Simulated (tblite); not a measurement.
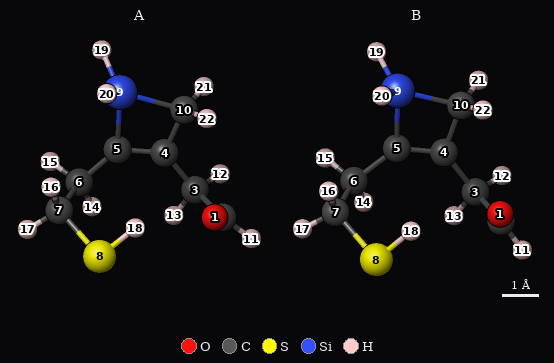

Two geometries of C₇H₁₂OSSi, drawn at one scale. One is the start of a relaxation, the other its converged end. Style: ball-and-stick. Shown face on.

All numbers below come from GFN2-xTB geometry optimisation, gas phase (tblite). 

Q: Which geometry has the lower energy?

A: Structure A is the relaxed one. An H atom moves most after the best rigid fit: 0.37 Å. Largest moves by element: H 0.37 Å, O 0.26 Å, S 0.16 Å, C 0.12 Å, Si 0.06 Å. Some distances before and after: C–C 1.578 → 1.492 Å, C–C 1.574 → 1.511 Å, C–O 1.245 → 1.198 Å, C–Si 1.880 → 1.925 Å. Bond angles that change, for instance: H–Si–H 117.7° → 111.7°, C–Si–H 112.0° → 117.8°, C–C–C 100.2° → 105.1°. After 84 geometry steps the energy has fallen by 0.495 eV.

Time and hardware: the GFN2-xTB geometry optimisation behind this (22 atoms in its input) took 1.6 s on one thread of Arm Neoverse N1, with a peak memory of 0.18 GiB. The host was shared with other jobs.
